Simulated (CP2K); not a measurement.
# Oxazole: bond lengths and angles

Oxazole (C₃H₃NO), its geometry optimised with PBE in CP2K. Hydrogen atoms carry no label.

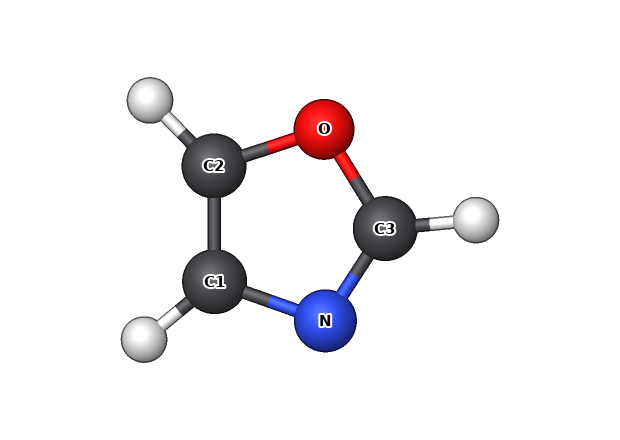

All atoms other than hydrogen lie in one plane, to within 0.01 Å. Among the bonds without hydrogen the shortest is a C–N bond with 1.301 Å, the longest a C–N bond with 1.396 Å.

| bond | length (Å) |
| --- | --- |
| C1–C2 | 1.361 |
| C1–N | 1.396 |
| C2–O | 1.381 |
| O–C3 | 1.374 |
| C3–N | 1.301 |

```
  angle  degrees
C2–C1–N    109.4
C1–C2–O    108.1
C2–O–C3    103.6
 O–C3–N    114.8
C1–N–C3    104.1
```

Cost of the run (CP2K, relaxation, PBE, C3H3NO, 8 atoms, basis TZV2P-MOLOPT): 2.3 min of wall time on 2 threads of Arm Neoverse V2, shared host.
